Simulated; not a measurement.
**MoSeS: single-point calculation**

System: MoSeS (slab, 6 atoms in the cell).
Method: DFT PBE+D3(BJ), scalar-relativistic, plane waves, PAW, no spin polarisation.

Figures and captions count atoms from 1; the log counts them from 0 in places.

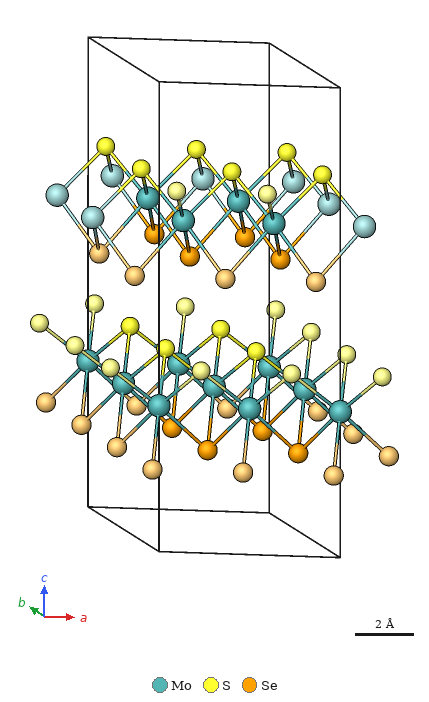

Figure 1. The structure as given in the input (ball-and-stick view of the 2 × 2 repeat of the cell, with the vacuum cut short, seen slightly off an axis; neighbours outside the cell are drawn fainter). Near neighbours in the crystal (not all of them lie inside the picture): Mo has 3 S at 2.41 Å and 3 Se at 2.57 Å; S has 3 Mo at 2.41 Å; Se has 3 Mo at 2.57 Å.

The input
```yaml
crystal:
  lattice:
    - [3.1742274613, 0.0, 0.0]
    - [-1.5871137307, 2.7489616189, 0.0]
    - [0.0, 0.0, 24.2186764588]
  atoms:
    - { symbol: Mo, position: [0.0, 0.0, 0.2600773621] }
    - { symbol: S, position: [0.3333333333, 0.6666666667, 0.3245155962] }
    - { symbol: Se, position: [0.6666666667, 0.3333333333, 0.1858070158] }
    - { symbol: Mo, position: [1.3333333333, 1.1666666667, 0.5317411848] }
    - { symbol: S, position: [1.0, 0.5, 0.5961794189] }
    - { symbol: Se, position: [0.6666666667, 0.8333333333, 0.4574708386] }
basis:
  ecutwfc: 420
kpoints:
  mp_grid: { grid: [12, 12, 1] }
hamiltonian:
  xc: pbe
  dispersion: d3bj
scf:
  occupations: { method: gaussian, width: 0.1 }
output:
  forces: true
  eigenvalues: true
efield:
  axis: 3
  dipole_correction: true
  ramp_width: 0.04
```

Run on 1 thread of Arm Neoverse V1, 24 GiB of memory available, shared host.

Command:
```bash
dft run input.yaml --threads 1 --pin off --max-ram 3072MiB --backend cpu --events-out ev --progress --plain --runs-dir out
```

What the program printed
```
Engine: dft, aarch64-unknown-linux-gnu
Pseudopotentials: kind: paw
Pseudopotential: Mo, paw, valence charge 14, recommended cutoff 420 eV (normal), Mo.paw
Pseudopotential: S, paw, valence charge 6, recommended cutoff 420 eV (normal), S.paw
Pseudopotential: Se, paw, valence charge 16, recommended cutoff 420 eV (normal), Se.paw
Functional definition: PBE
  parameter kappa = 0.804
  parameter beta = 0.06672455060314922
  exchange = pbe_x(kappa = kappa, mu = beta*pi^2/3)
  correlation = pbe_c(beta = beta)
Crystal: 6 atoms, lattice volume = 211.328 Å³
Basis set: ecut = 420 eV, 4137 PW (Γ), exchange–correlation on 48×48×324 points (8 copies of the dense FFT grid, shifted against one another)
Bands: 44, of which v1, the nominal top of the filled ones, is band 36 counted from 1 (35 counted from 0)
Symmetry: 2 space group operations
Space group: Cm (ITA 8), of the structure as read, at distance tolerance 6.0e-5 Å
k-points: 43 of 144 (time reversal used)
Non-local potential: Mo, projectors of the file, l = 0: 3, l = 1: 2, l = 2: 2, l = 3: 1
Non-local potential: S, projectors of the file, l = 0: 2, l = 1: 2, l = 2: 2
Non-local potential: Se, projectors of the file, l = 0: 2, l = 1: 2, l = 2: 3, l = 3: 1
PAW form: soft (Blöchl's): semilocal exchange-correlation on the pseudo side does not see the compensation charge
PAW one-centre angular grid: Mo, 590 points (default); XC on 64 Gauss nodes
PAW one-centre angular grid: S, 110 points (default); XC on 64 Gauss nodes
PAW one-centre angular grid: Se, 590 points (default); XC on 64 Gauss nodes
Initial density: superposition of atomic densities (neutral atoms: chi_scale 0, normalization atom), corrected by the library's trained network
Initial wavefunctions: pseudopotential atomic-orbital guess
Functional: x = pbe(κ = 0.804, μ = 0.2195149727645171), c = pbe(β = 0.06672455060314922)
SCF iter   1: F=—  HF=-22659.850708 eV  |F-HF|=—  |Δ(HF+E_count)|=         —  Δρ=6.63e-3  dr2=2.43e0  ethr=1.77e-3  p=-0.072 e·Å  D=-6.20e-2 V/Å  ΔV_dip=1.50 eV  dr2_dipole=1.54e0  V_vac-E_F(+/−)=5.58/4.08 eV  ⟨swp⟩=8.3  Hψ=8259  notcnv=0
efield: sawtooth ramp at fractional position 0.8710 (placed from the atoms, in the widest stretch of the axis that holds none; the zero of the levels goes with the place), width 0.0400; the density the first Hamiltonian is built on has a dipole p = -0.072 e·Å; the dipole correction subtracts the counter field D = -6.20e-2 V/Å, which shifts the + side's vacuum level by +1.50 eV against the − side's; the planar-averaged density in the ramp window peaks in size at 8.6e-5 e/Å³
preconditioner: auto → LDOS  [metal: Δε(μ)=0.005 eV  Ē_g=7.804 eV  σ=0.100 eV  W_gap=0.03  n_scr=16 (ndim 8)  ℏωp=15.3 eV  f_vac=0.459  D(μ)=2.65/eV (n_scr^D=10)  β→1.0]
SCF iter   2: F=—  HF=-22659.791600 eV  |F-HF|=—  |Δ(HF+E_count)|=   5.91e-2  Δρ=2.12e-3  dr2=3.61e-2  ethr=1.77e-3  p=-0.040 e·Å  D=-3.44e-2 V/Å  ΔV_dip=0.83 eV  dr2_dipole=8.90e-3  V_vac-E_F(+/−)=5.21/4.38 eV  ⟨swp⟩=1.1  Hψ=2242  notcnv=0  defer=21
SCF iter   3: F=—  HF=-22659.791670 eV  |F-HF|=—  |Δ(HF+E_count)|=   7.03e-5  Δρ=1.87e-3  dr2=2.75e-2  ethr=5.01e-5  p=-0.029 e·Å  D=-2.46e-2 V/Å  ΔV_dip=0.60 eV  dr2_dipole=5.66e-4  V_vac-E_F(+/−)=5.11/4.51 eV  ⟨swp⟩=2.1  Hψ=2725  notcnv=0  defer=104
SCF iter   4: F=—  HF=-22659.788843 eV  |F-HF|=—  |Δ(HF+E_count)|=   2.83e-3  Δρ=2.50e-4  dr2=5.41e-4  ethr=3.82e-5  p=-0.033 e·Å  D=-2.84e-2 V/Å  ΔV_dip=0.69 eV  dr2_dipole=2.77e-4  V_vac-E_F(+/−)=5.16/4.47 eV  ⟨swp⟩=2.0  Hψ=2252  notcnv=0  defer=104
SCF iter   5: F=—  HF=-22659.788805 eV  |F-HF|=—  |Δ(HF+E_count)|=   3.84e-5  Δρ=6.56e-5  dr2=8.10e-5  ethr=7.51e-7  p=-0.032 e·Å  D=-2.74e-2 V/Å  ΔV_dip=0.66 eV  dr2_dipole=3.01e-5  V_vac-E_F(+/−)=5.15/4.49 eV  ⟨swp⟩=2.8  Hψ=2681  notcnv=0  defer=104
SCF iter   6: F=—  HF=-22659.788788 eV  |F-HF|=—  |Δ(HF+E_count)|=   1.71e-5  Δρ=1.62e-5  dr2=1.89e-6  ethr=1.12e-7  p=-0.032 e·Å  D=-2.74e-2 V/Å  ΔV_dip=0.66 eV  dr2_dipole=7.51e-7  V_vac-E_F(+/−)=5.15/4.49 eV  ⟨swp⟩=1.7  Hψ=2075  notcnv=0  defer=85
SCF iter   7: F=—  HF=-22659.788787 eV  |F-HF|=—  |Δ(HF+E_count)|=   2.07e-7  Δρ=5.40e-6  dr2=1.09e-7  ethr=2.63e-9  p=-0.032 e·Å  D=-2.73e-2 V/Å  ΔV_dip=0.66 eV  dr2_dipole=3.23e-8  V_vac-E_F(+/−)=5.15/4.49 eV  ⟨swp⟩=2.3  Hψ=2741  notcnv=0  defer=85
SCF iter   8: F=-22659.788787 eV  HF=-22659.788787 eV  |F-HF|=2.31e-9  |Δ(HF+E_count)|=   1.07e-7  Δρ=1.72e-6  dr2=8.69e-9  ethr=1.39e-10  p=-0.032 e·Å  D=-2.73e-2 V/Å  ΔV_dip=0.66 eV  dr2_dipole=2.72e-10  V_vac-E_F(+/−)=5.15/4.49 eV  ⟨swp⟩=11.8  Hψ=8657  notcnv=0
SCF 1 converged in 8 iterations: F = -22659.788787 eV  dr2 = 8.69e-9
  greatest PAW one-centre occupation: 1.000 electrons in one spin orbital (limit 2), on the Se atom at site 5 (counted from 0), in its partial waves of l = 2
SCF converged after 8 iterations
Free energy (F): -22659.788787 eV
Harris-Foulkes:  -22659.788787 eV  (|F-HF|=2.31e-9)
Internal energy: -22659.779752 eV  (E = F + TS)
E sigma→0 (E₀):  -22659.784270 eV
Entropy (-TS):   -0.009035 eV (-1.506 meV/atom)
Fermi energy:    4.277768 eV
Dipole field:    D = -0.027319 V/Å  (p = -0.031906 e·Å, saw-weighted, corrected)
Work function:   Φ+ = 5.1502 eV   Φ− = 4.4886 eV
Levels:          The Fermi level and band energies are counted from a zero that moves with the ramp; work functions are not
--- Per-component energies (eV) ---
  E_band       = -1540.602981
  E_kinetic    = 1335.433428
  E_local      = -61140.461346  (includes V_loc(G=0)·N_el)
  E_nonlocal   = -847.661092
  E_hartree    = 29902.319893
  E_xc         = -770.797716
  E_vxc        = -830.938629  (∫ρ·V_xc dr)
  E_paw        = -11426.219271  (= ΣΔE_a)
  E_vpaw       = 139.210745  (= ΣTr[D̂ρ^β])
  E_aug_tail   = -0.001080  (compensation charges beyond the density's cutoff)
  E_efield     = 0.000436  (sawtooth field / dipole correction)
  E_vefield    = -0.825804  (∫n·V_field dr)
  E_ewald      = 20289.948052
  E_disp       = -2.341056  (pairwise vdW)
  E_smearing   = -0.009035  (= −TS)
  E_closure    = 0.000000  (closes the sum)
  Σ components = -22659.788787   (vs F -22659.788787, Δ=0.00e0)
--- Forces (eV/Å), atoms counted from 1 ---
  atom   1  Mo    -0.01562811    -0.00902289     0.06323606
  atom   2  S     -0.06890570    -0.03978272    -0.09354802
  atom   3  Se     0.00009924     0.00005729     0.03434174
  atom   4  Mo     0.02881158     0.01663437    -0.03435332
  atom   5  S      0.00106257     0.00061348    -0.02993723
  atom   6  Se     0.05455885     0.03149956     0.06020986
  max |Σ_I F_I| component: 5.09e-5 eV/Å
--- Band table (eV; the first three rows and the last of 43) ---
  k-point 0: bands = ["-57.3543", "-57.3391", "-44.0313", "-44.0313", "-44.0119", "-44.0112", "-43.9773", "-43.9770", "-43.9641", "-43.9640", "-43.9581", "-43.9471", "-31.4754", "-31.4517", "-31.2966", "-31.2944", "-31.2843", "-31.2819", "-10.9303", "-10.8252", "-9.8368", "-9.6730", "-2.3805", "-1.8880", "0.5253", "0.8823", "0.8833", "0.9127", "0.9130", "1.4203", "3.0025", "3.5117", "3.5334", "3.5340", "3.5554", "3.5557", "4.7490", "4.7581", "4.8043", "4.8119", "7.5791", "7.5950", "7.6449", "7.6641"]
  k-point 1: bands = ["-57.3517", "-57.3365", "-44.0313", "-44.0308", "-44.0116", "-44.0110", "-43.9774", "-43.9771", "-43.9642", "-43.9640", "-43.9579", "-43.9469", "-31.4703", "-31.4465", "-31.3205", "-31.3093", "-31.3018", "-31.2883", "-10.8204", "-10.7164", "-9.7800", "-9.6214", "-2.2400", "-1.7446", "0.0560", "0.4230", "0.9371", "0.9687", "1.2430", "1.7463", "2.8506", "3.0395", "3.2365", "3.2758", "3.3006", "3.5081", "4.6655", "4.7918", "4.9729", "5.0131", "7.1055", "7.2335", "7.5229", "7.5667"]
  k-point 2: bands = ["-57.3447", "-57.3295", "-44.0313", "-44.0296", "-44.0114", "-44.0100", "-43.9778", "-43.9773", "-43.9646", "-43.9642", "-43.9573", "-43.9463", "-31.4564", "-31.4326", "-31.3897", "-31.3784", "-31.3178", "-31.3042", "-10.5047", "-10.4049", "-9.6170", "-9.4742", "-1.8551", "-1.3565", "-0.5170", "-0.2014", "1.0302", "1.0663", "1.3257", "1.5791", "1.9126", "2.1953", "2.9124", "2.9347", "3.0968", "3.3637", "4.5409", "4.7746", "5.2278", "5.2644", "6.5035", "6.7739", "7.4183", "7.4646"]
  k-point 42: bands = ["-57.3160", "-57.3008", "-44.0313", "-44.0247", "-44.0119", "-44.0046", "-43.9794", "-43.9780", "-43.9663", "-43.9648", "-43.9547", "-43.9438", "-31.6681", "-31.6532", "-31.3980", "-31.3808", "-31.3742", "-31.3707", "-9.0931", "-9.0223", "-8.4530", "-8.3621", "-2.7252", "-2.6728", "-1.2355", "-1.2021", "-0.5643", "-0.4147", "0.5649", "0.6139", "1.2128", "1.4638", "2.1744", "2.2208", "3.0799", "3.1814", "5.5909", "5.6053", "5.9323", "6.0102", "7.4861", "7.6727", "8.0470", "8.2916"]
```

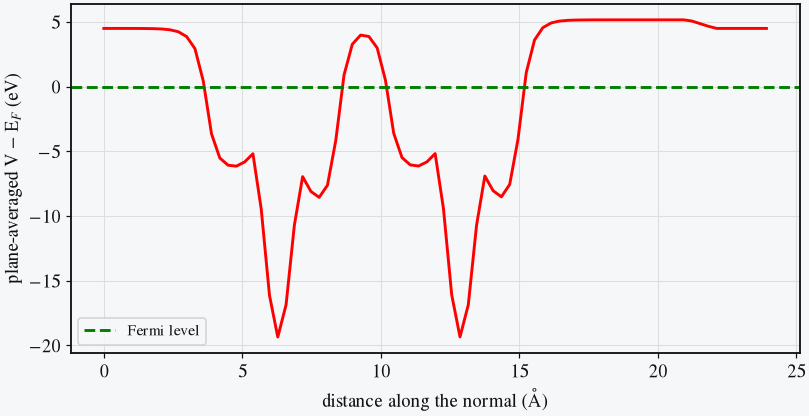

Figure 2. Plane average of the electrostatic potential energy of an electron across the cell, from the Fermi level. The vacuum level lies 5.15 eV above the Fermi level on the upper side and 4.49 eV on the lower.

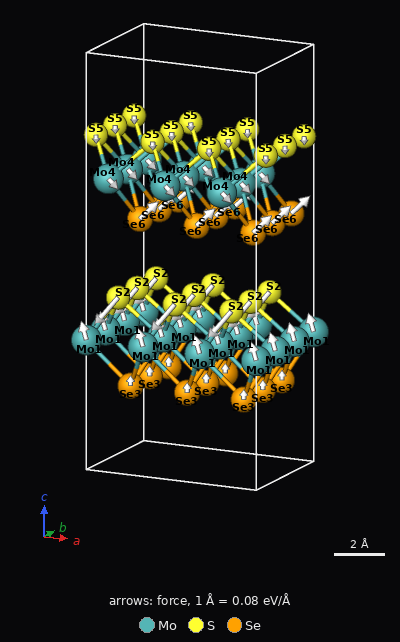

Figure 3. Forces on the atoms as white arrows (ball-and-stick view of the 3 × 3 repeat of the cell, with the vacuum cut short, seen slightly off an axis; atoms are numbered from 1 in the order of the input). The largest act on S2 (0.12 eV/Å); Se6 (0.09 eV/Å); Mo1 (0.07 eV/Å); Mo4 (0.05 eV/Å). The geometry is not a stationary point of this energy.

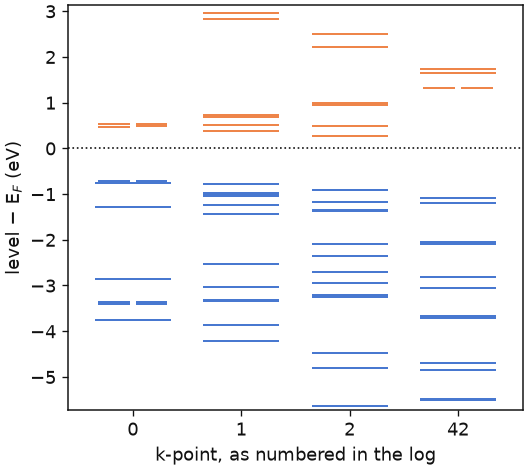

Figure 4. Kohn–Sham levels near the Fermi level (dotted) at the few k-points that the log prints; levels within 0.02 eV of each other stand side by side. The system is metallic on the full mesh.

Key numbers

```csv
quantity,value
outcome,converged
electrons treated,72
free energy,−22659.7888 eV
"work function, top face",5.15 eV
"work function, bottom face",4.49 eV
Fermi energy,4.278 eV
gap on the k-point mesh,none (metallic)
work function (upper face),5.15 eV
largest force (length of the vector),0.123 eV/Å
wall time,30 s
peak memory,0.57 GiB
```
